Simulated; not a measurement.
Molecular dynamics, with input and output: Si$_{2}$NH$_{7}$F$_{2}$ (part 2 of 4)

Si$_{2}$NH$_{7}$F$_{2}$; UHF/STO-3G. It belongs to a series of runs on one base structure; here: dynamics from the start.

Geometry of the input (Å):
```
Si -0.6641  0.8856  0.5656
Si 0.6687  -1.3326  0.7353
F  -2.1445  0.7369  -0.0535
F  -0.1855  2.4172  0.3686
H  -1.0137  1.0095  1.9812
H  0.4858  -0.5295  -0.9515
N  0.0072  0.6160  -1.4362
H  0.8365  -1.4526  2.1801
H  -0.0996  -2.5183  0.3272
H  2.0391  -1.5592  0.2210
H  0.7562  1.2139  -1.7692
H  -0.6862  0.5130  -2.1687
```

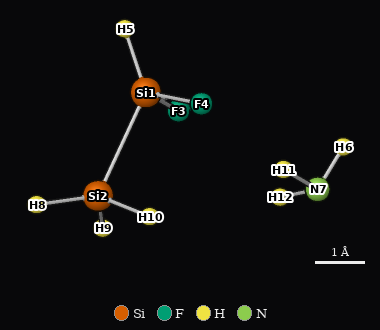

Fig. 1: The geometry at step 125 of the log (ball-and-stick view, seen at a tilt; atoms are numbered from 1 in the order of the input).

## Output, continued
```
md step    95: t =    47.50 fs  T =  2456.3 K  F+E_penalty+E_count = -22450.50259283 eV  E_kin = 3.175015 eV  conserved = -22447.32757799 eV  (27 SCF iters)
md step    96: t =    48.00 fs  T =  2482.4 K  F+E_penalty+E_count = -22450.53929479 eV  E_kin = 3.208783 eV  conserved = -22447.33051220 eV  (27 SCF iters)
md step    97: t =    48.50 fs  T =  2463.6 K  F+E_penalty+E_count = -22450.52828237 eV  E_kin = 3.184455 eV  conserved = -22447.34382687 eV  (27 SCF iters)
md step    98: t =    49.00 fs  T =  2292.3 K  F+E_penalty+E_count = -22450.31008493 eV  E_kin = 2.962985 eV  conserved = -22447.34710034 eV  (27 SCF iters)
md step    99: t =    49.50 fs  T =  1980.6 K  F+E_penalty+E_count = -22449.88401767 eV  E_kin = 2.560169 eV  conserved = -22447.32384829 eV  (27 SCF iters)
md step   100: t =    50.00 fs  T =  1780.9 K  F+E_penalty+E_count = -22449.60210234 eV  E_kin = 2.302038 eV  conserved = -22447.30006468 eV  (27 SCF iters)
md step   101: t =    50.50 fs  T =  1923.5 K  F+E_penalty+E_count = -22449.79671263 eV  E_kin = 2.486257 eV  conserved = -22447.31045576 eV  (27 SCF iters)
md step   102: t =    51.00 fs  T =  2307.5 K  F+E_penalty+E_count = -22450.32057591 eV  E_kin = 2.982624 eV  conserved = -22447.33795168 eV  (27 SCF iters)
md step   103: t =    51.50 fs  T =  2635.4 K  F+E_penalty+E_count = -22450.75719703 eV  E_kin = 3.406505 eV  conserved = -22447.35069161 eV  (26 SCF iters)
md step   104: t =    52.00 fs  T =  2726.5 K  F+E_penalty+E_count = -22450.87041998 eV  E_kin = 3.524213 eV  conserved = -22447.34620650 eV  (26 SCF iters)
md step   105: t =    52.50 fs  T =  2591.1 K  F+E_penalty+E_count = -22450.68450521 eV  E_kin = 3.349301 eV  conserved = -22447.33520399 eV  (26 SCF iters)
md step   106: t =    53.00 fs  T =  2336.2 K  F+E_penalty+E_count = -22450.34447106 eV  E_kin = 3.019813 eV  conserved = -22447.32465832 eV  (27 SCF iters)
md step   107: t =    53.50 fs  T =  2079.1 K  F+E_penalty+E_count = -22450.00450412 eV  E_kin = 2.687500 eV  conserved = -22447.31700413 eV  (27 SCF iters)
md step   108: t =    54.00 fs  T =  1910.2 K  F+E_penalty+E_count = -22449.78192779 eV  E_kin = 2.469189 eV  conserved = -22447.31273904 eV  (27 SCF iters)
md step   109: t =    54.50 fs  T =  1880.5 K  F+E_penalty+E_count = -22449.74276362 eV  E_kin = 2.430692 eV  conserved = -22447.31207184 eV  (27 SCF iters)
md step   110: t =    55.00 fs  T =  1998.0 K  F+E_penalty+E_count = -22449.89729875 eV  E_kin = 2.582667 eV  conserved = -22447.31463213 eV  (27 SCF iters)
md step   111: t =    55.50 fs  T =  2232.4 K  F+E_penalty+E_count = -22450.20521685 eV  E_kin = 2.885584 eV  conserved = -22447.31963292 eV  (27 SCF iters)
md step   112: t =    56.00 fs  T =  2522.8 K  F+E_penalty+E_count = -22450.58768035 eV  E_kin = 3.261017 eV  conserved = -22447.32666365 eV  (26 SCF iters)
md step   113: t =    56.50 fs  T =  2784.4 K  F+E_penalty+E_count = -22450.93515244 eV  E_kin = 3.599120 eV  conserved = -22447.33603242 eV  (25 SCF iters)
md step   114: t =    57.00 fs  T =  2911.2 K  F+E_penalty+E_count = -22451.10936150 eV  E_kin = 3.763035 eV  conserved = -22447.34632667 eV  (26 SCF iters)
md step   115: t =    57.50 fs  T =  2804.0 K  F+E_penalty+E_count = -22450.97496101 eV  E_kin = 3.624482 eV  conserved = -22447.35047931 eV  (25 SCF iters)
md step   116: t =    58.00 fs  T =  2454.9 K  F+E_penalty+E_count = -22450.51059980 eV  E_kin = 3.173218 eV  conserved = -22447.33738211 eV  (25 SCF iters)
md step   117: t =    58.50 fs  T =  2046.6 K  F+E_penalty+E_count = -22449.95445679 eV  E_kin = 2.645434 eV  conserved = -22447.30902328 eV  (25 SCF iters)
md step   118: t =    59.00 fs  T =  1886.6 K  F+E_penalty+E_count = -22449.73452891 eV  E_kin = 2.438604 eV  conserved = -22447.29592472 eV  (25 SCF iters)
md step   119: t =    59.50 fs  T =  2102.5 K  F+E_penalty+E_count = -22450.03502712 eV  E_kin = 2.717682 eV  conserved = -22447.31734505 eV  (25 SCF iters)
md step   120: t =    60.00 fs  T =  2481.3 K  F+E_penalty+E_count = -22450.55160503 eV  E_kin = 3.207321 eV  conserved = -22447.34428385 eV  (25 SCF iters)
md step   121: t =    60.50 fs  T =  2724.1 K  F+E_penalty+E_count = -22450.87196432 eV  E_kin = 3.521149 eV  conserved = -22447.35081568 eV  (25 SCF iters)
md step   122: t =    61.00 fs  T =  2717.5 K  F+E_penalty+E_count = -22450.85460771 eV  E_kin = 3.512581 eV  conserved = -22447.34202644 eV  (25 SCF iters)
md step   123: t =    61.50 fs  T =  2525.6 K  F+E_penalty+E_count = -22450.59518531 eV  E_kin = 3.264588 eV  conserved = -22447.33059742 eV  (26 SCF iters)
md step   124: t =    62.00 fs  T =  2264.5 K  F+E_penalty+E_count = -22450.24987844 eV  E_kin = 2.927138 eV  conserved = -22447.32274006 eV  (27 SCF iters)
md step   125: t =    62.50 fs  T =  2023.4 K  F+E_penalty+E_count = -22449.93447945 eV  E_kin = 2.615460 eV  conserved = -22447.31901926 eV  (27 SCF iters)
md step   126: t =    63.00 fs  T =  1849.1 K  F+E_penalty+E_count = -22449.70787222 eV  E_kin = 2.390100 eV  conserved = -22447.31777263 eV  (28 SCF iters)
md step   127: t =    63.50 fs  T =  1760.3 K  F+E_penalty+E_count = -22449.59265836 eV  E_kin = 2.275311 eV  conserved = -22447.31734721 eV  (28 SCF iters)
md step   128: t =    64.00 fs  T =  1764.7 K  F+E_penalty+E_count = -22449.59817065 eV  E_kin = 2.280997 eV  conserved = -22447.31717400 eV  (29 SCF iters)
md step   129: t =    64.50 fs  T =  1864.4 K  F+E_penalty+E_count = -22449.72809704 eV  E_kin = 2.409867 eV  conserved = -22447.31822969 eV  (27 SCF iters)
md step   130: t =    65.00 fs  T =  2044.7 K  F+E_penalty+E_count = -22449.96576490 eV  E_kin = 2.643005 eV  conserved = -22447.32275970 eV  (27 SCF iters)
md step   131: t =    65.50 fs  T =  2251.3 K  F+E_penalty+E_count = -22450.24282239 eV  E_kin = 2.910088 eV  conserved = -22447.33273448 eV  (44 SCF iters)
md step   132: t =    66.00 fs  T =  2375.1 K  F+E_penalty+E_count = -22450.41671971 eV  E_kin = 3.070019 eV  conserved = -22447.34670060 eV  (25 SCF iters)
md step   133: t =    66.50 fs  T =  2282.6 K  F+E_penalty+E_count = -22450.30592010 eV  E_kin = 2.950495 eV  conserved = -22447.35542519 eV  (24 SCF iters)
md step   134: t =    67.00 fs  T =  1930.2 K  F+E_penalty+E_count = -22449.83804240 eV  E_kin = 2.494936 eV  conserved = -22447.34310661 eV  (22 SCF iters)
md step   135: t =    67.50 fs  T =  1514.2 K  F+E_penalty+E_count = -22449.26498063 eV  E_kin = 1.957200 eV  conserved = -22447.30778104 eV  (24 SCF iters)
md step   136: t =    68.00 fs  T =  1427.3 K  F+E_penalty+E_count = -22449.13312674 eV  E_kin = 1.844946 eV  conserved = -22447.28818094 eV  (24 SCF iters)
md step   137: t =    68.50 fs  T =  1851.3 K  F+E_penalty+E_count = -22449.71206788 eV  E_kin = 2.393017 eV  conserved = -22447.31905112 eV  (25 SCF iters)
md step   138: t =    69.00 fs  T =  2473.8 K  F+E_penalty+E_count = -22450.55564797 eV  E_kin = 3.197610 eV  conserved = -22447.35803760 eV  (24 SCF iters)
md step   139: t =    69.50 fs  T =  2853.6 K  F+E_penalty+E_count = -22451.05294688 eV  E_kin = 3.688596 eV  conserved = -22447.36435089 eV  (25 SCF iters)
md step   140: t =    70.00 fs  T =  2844.3 K  F+E_penalty+E_count = -22451.02598868 eV  E_kin = 3.676598 eV  conserved = -22447.34939049 eV  (25 SCF iters)
md step   141: t =    70.50 fs  T =  2560.7 K  F+E_penalty+E_count = -22450.64180264 eV  E_kin = 3.309972 eV  conserved = -22447.33183038 eV  (26 SCF iters)
md step   142: t =    71.00 fs  T =  2186.5 K  F+E_penalty+E_count = -22450.14511979 eV  E_kin = 2.826242 eV  conserved = -22447.31887829 eV  (26 SCF iters)
md step   143: t =    71.50 fs  T =  1871.6 K  F+E_penalty+E_count = -22449.73050557 eV  E_kin = 2.419233 eV  conserved = -22447.31127247 eV  (27 SCF iters)
md step   144: t =    72.00 fs  T =  1709.3 K  F+E_penalty+E_count = -22449.51755819 eV  E_kin = 2.209491 eV  conserved = -22447.30806733 eV  (27 SCF iters)
md step   145: t =    72.50 fs  T =  1740.7 K  F+E_penalty+E_count = -22449.55847937 eV  E_kin = 2.249973 eV  conserved = -22447.30850636 eV  (28 SCF iters)
md step   146: t =    73.00 fs  T =  1961.2 K  F+E_penalty+E_count = -22449.84734494 eV  E_kin = 2.535007 eV  conserved = -22447.31233801 eV  (28 SCF iters)
md step   147: t =    73.50 fs  T =  2324.2 K  F+E_penalty+E_count = -22450.32402505 eV  E_kin = 3.004323 eV  conserved = -22447.31970243 eV  (26 SCF iters)
md step   148: t =    74.00 fs  T =  2741.3 K  F+E_penalty+E_count = -22450.87410134 eV  E_kin = 3.543404 eV  conserved = -22447.33069751 eV  (25 SCF iters)
md step   149: t =    74.50 fs  T =  3085.1 K  F+E_penalty+E_count = -22451.33210017 eV  E_kin = 3.987823 eV  conserved = -22447.34427729 eV  (25 SCF iters)
these checks for a lower state are left out or cut short: starts, cluster_reference, orbital_swaps, neighbouring_geometries, increment
564 factors; integrals over basis functions are off by at most 3.9e-5 eV
mean field evaluation 1120: about -22451.3806 eV, gradient 1.7e0 eV
mean field -22451.50589207 eV, -825.0776233565 hartree, gradient 8.1e-6 eV, S^2 0.000000; 0 other end points of the search recorded, 0 dependent functions left out
the calculation of the forces begins
reference -22451.50589207 eV, -825.0776233565 hartree; 30, 30 occupied and 10, 10 virtual orbitals, 564 factors
564 factors; integrals over basis functions are off by at most 3.9e-5 eV
mean field -22451.50589207 eV, -825.0776233565 hartree, gradient 9.3e-6 eV, S^2 0.000000; 1 other end points of the search recorded, 0 dependent functions left out
the calculation of the forces begins
reference -22451.50589207 eV, -825.0776233565 hartree; 30, 30 occupied and 10, 10 virtual orbitals, 564 factors
md step   150: t =    75.00 fs  T =  3210.5 K  F+E_penalty+E_count = -22451.50589207 eV  E_kin = 4.149848 eV  conserved = -22447.35604429 eV  (44 SCF iters)
```

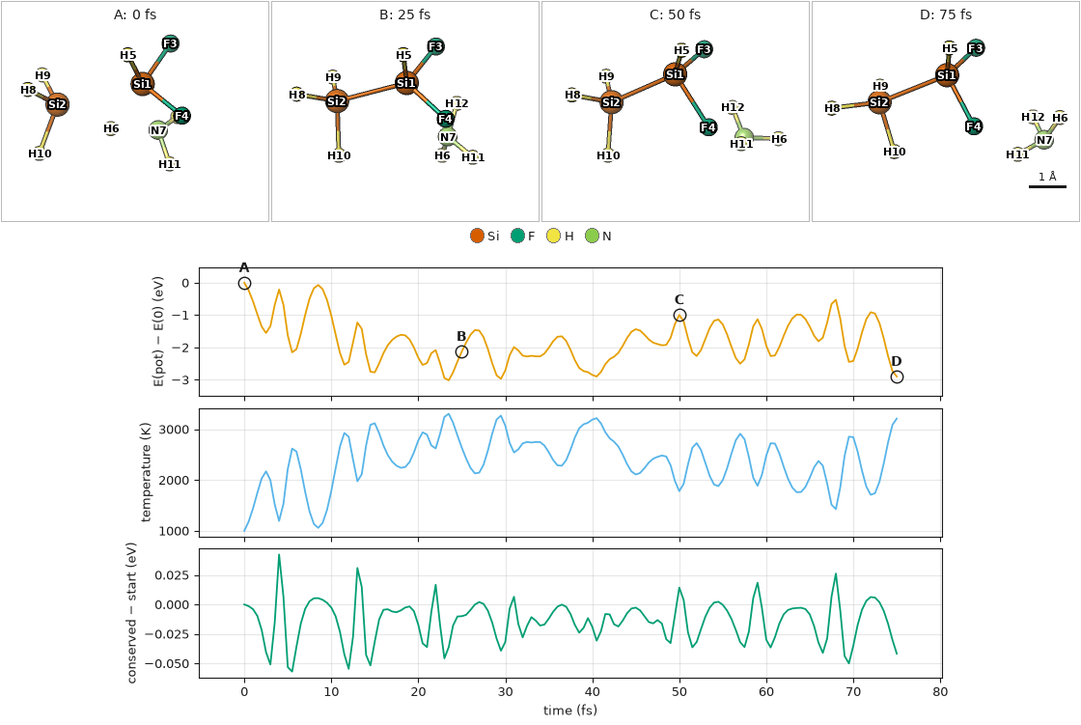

Fig. 2: Frames of the molecular dynamics (ball-and-stick, seen at a tilt) above the curves, on which the letters mark them. The trajectory kept here has 151 frames over 75 fs. The temperature starts at 1000 K, ranges from 1000 to 3305 K and averages 2374 K over the second half. The potential energy ends 2.899 eV below its first value. The conserved quantity stays within 0.099 eV. After an unweighted best fit of the last frame on the first, the root-mean-square displacement is 1.21 Å, and H6 has moved furthest (2.83 Å).

```
Total energy: -22451.50589207 eV, -825.0776233565 hartree
Atom 0 at    -0.839465     0.768079     1.082603 Å, force     0.726456    -1.161384    -0.585286 eV/Å
Atom 1 at     0.477095    -1.062673     1.243723 Å, force     1.583847     0.608181    -1.581083 eV/Å
Atom 2 at    -1.852692     0.431959    -0.137954 Å, force    -0.175065     0.302076     0.128839 eV/Å
Atom 3 at     0.256539     1.769077     0.442443 Å, force    -0.335960     0.768248    -0.021570 eV/Å
Atom 4 at    -1.553890     1.369593     2.133572 Å, force    -0.201009     0.226442     0.514935 eV/Å
Atom 5 at    -0.822065     1.972873    -2.755734 Å, force     1.168205    -1.764804    -2.251953 eV/Å
Atom 6 at    -0.106020     1.307185    -3.249544 Å, force     0.005901     6.353372     3.171502 eV/Å
Atom 7 at     1.084786    -1.749724     2.302646 Å, force    -0.490524    -0.075684     1.119621 eV/Å
Atom 8 at     0.026420    -2.003812     0.304457 Å, force    -0.656580    -0.610879    -0.047484 eV/Å
Atom 9 at     1.631753    -0.552900     0.532108 Å, force    -0.452425    -0.065089     0.447606 eV/Å
Atom 10 at     0.534627     1.267178    -2.410768 Å, force    -0.369154    -1.859392    -1.423641 eV/Å
Atom 11 at    -0.616928     0.485637    -3.458801 Å, force    -0.803692    -2.721089     0.528514 eV/Å
Dipole moment:    -0.328247    -0.198191     0.799393 e Å
```

## Trajectory as extended XYZ (Å, eV, eV/Å), 38 of the 151 frames kept, from step=0 to step=150
```
12
Properties=species:S:1:pos:R:3:forces:R:3 step=0 time_fs=0.0 energy=-22448.60696 temperature=1000.0
Si   -0.6641    0.8856    0.5656    0.2859  -1.2005   1.5140
Si    0.6687   -1.3326    0.7353   -0.4280   0.3752   1.6284
F    -2.1445    0.7369   -0.0535   -0.1075  -0.2699  -0.3225
F    -0.1855    2.4172    0.3686    0.5037  -0.1375  -0.2895
H    -1.0137    1.0095    1.9812    0.3894  -0.4757  -0.4321
H     0.4858   -0.5295   -0.9515   -2.4535   6.4909  -4.3897
N     0.0072    0.6160   -1.4362    2.2618  -6.1981   4.3637
H     0.8365   -1.4526    2.1801   -0.1055  -0.0492  -0.8738
H    -0.0996   -2.5183    0.3272    0.6069   0.9808   0.2719
H     2.0391   -1.5592    0.2210   -1.3026   0.3985   0.2599
H     0.7562    1.2139   -1.7692    0.8802   0.4443  -0.6614
H    -0.6862    0.5130   -2.1687   -0.5309  -0.3589  -1.0691
12
Properties=species:S:1:pos:R:3:forces:R:3 step=4 time_fs=2.0 energy=-22449.96258 temperature=2032.0
Si   -0.6555    0.8779    0.5770    0.2137  -1.8096   0.7607
Si    0.6573   -1.3326    0.7446    2.7106   4.1740   0.6212
F    -2.1555    0.7226   -0.0615    0.7564  -0.0742   0.0400
F    -0.1732    2.4226    0.3641    0.2145  -0.7045   0.0285
H    -0.9659    0.8924    1.9681   -0.0582   0.2312   0.3732
H     0.4354   -0.3432   -1.0715   -1.4023   3.4919  -3.3918
N     0.0078    0.6283   -1.4416    1.7427  -2.1612  -0.1721
H     0.7897   -1.4279    2.1410    0.2301  -0.2393   0.6204
H    -0.0520   -2.4208    0.3976   -1.4563  -2.2177  -1.0220
H     2.1084   -1.5393    0.2069   -2.9399   0.5847   0.7645
H     0.7613    1.2083   -1.8952   -0.5257  -0.7057   0.7260
H    -0.7138    0.5201   -2.1926    0.5144  -0.5696   0.6514
12
Properties=species:S:1:pos:R:3:forces:R:3 step=8 time_fs=4.0 energy=-22448.81650 temperature=1194.9
Si   -0.6467    0.8677    0.5893    0.1591  -2.2731  -0.0669
Si    0.6493   -1.3271    0.7547    2.4098   5.4534  -0.4725
F    -2.1649    0.7082   -0.0694    1.5170   0.0958   0.4228
F    -0.1604    2.4265    0.3597   -0.0511  -1.2903   0.3244
H    -0.9199    0.7836    1.9681   -0.4122   0.7998   0.8205
H     0.3650   -0.0977   -1.2945    8.1740 -17.6994   2.8904
N     0.0108    0.6395   -1.4488   -7.3542  18.2150  -7.7415
H     0.7512   -1.4117    2.1242    0.4294  -0.2781   1.6100
H    -0.0551   -2.4005    0.4321   -1.8859  -2.9035  -1.3449
H     2.0715   -1.4983    0.2203   -2.4205   0.3886   0.5934
H     0.7485    1.1805   -1.9949   -1.1856  -0.4109   1.5405
H    -0.7245    0.5078   -2.1943    0.6200  -0.0974   1.4239
12
Properties=species:S:1:pos:R:3:forces:R:3 step=12 time_fs=6.0 energy=-22450.65916 temperature=2560.0
Si   -0.6377    0.8544    0.6017   -0.1978  -2.2494   0.0041
Si    0.6440   -1.3147    0.7644   -2.4003   2.5392   0.4399
F    -2.1714    0.6939   -0.0764    2.1268   0.2158   0.7723
F    -0.1477    2.4278    0.3560   -0.2840  -1.8015   0.5765
H    -0.8890    0.7051    1.9966   -0.5280   1.2256   0.3499
H     0.4968   -0.2945   -1.4617   -1.6116   2.5076   0.1797
N     0.0014    0.6836   -1.4721    2.7122  -4.4341  -1.0845
H     0.7286   -1.4060    2.1625    0.4325  -0.2243   0.6607
H    -0.1217   -2.4782    0.4193    0.2321   0.2795  -0.3970
H     1.9491   -1.4432    0.2537    0.4524  -0.0657  -0.4204
H     0.6997    1.1445   -2.0456    0.7045   1.8658  -0.3230
H    -0.7207    0.4909   -2.1531   -1.6387   0.1414  -0.7583
12
Properties=species:S:1:pos:R:3:forces:R:3 step=16 time_fs=8.0 energy=-22448.77630 temperature=1135.1
Si   -0.6289    0.8381    0.6142   -0.6342  -1.8979   0.5013
Si    0.6355   -1.2986    0.7748   -6.6586   0.5133   2.3407
F    -2.1735    0.6800   -0.0819    2.5497   0.2740   1.0049
F    -0.1356    2.4254    0.3534   -0.4452  -2.2453   0.7095
H    -0.8778    0.6728    2.0375   -0.4948   1.4424  -0.4277
H     0.6071   -0.4762   -1.6107   -3.7334   7.0797   0.8994
N    -0.0036    0.7217   -1.5000    4.2717  -9.4359  -1.2985
H     0.7223   -1.4087    2.2245    0.3519  -0.1097  -0.8873
H    -0.1826   -2.5496    0.3902    1.5602   2.3558   0.2984
H     1.8465   -1.3903    0.2699    3.6657  -0.3791  -1.6486
H     0.6715    1.1722   -2.1039    0.7746   1.9570  -0.8455
H    -0.7698    0.4795   -2.1318   -1.2076   0.4456  -0.6466
```

The run behind this (12 atoms in its input) needed 4.2 min (wall time) on one thread of Arm Neoverse N1. Launch command: `dft run input.yaml --threads 1 --pin off --max-ram 2048MiB --backend cpu --events-out ev --progress --plain --runs-dir out`. The host was shared with other jobs. The program was a development build.
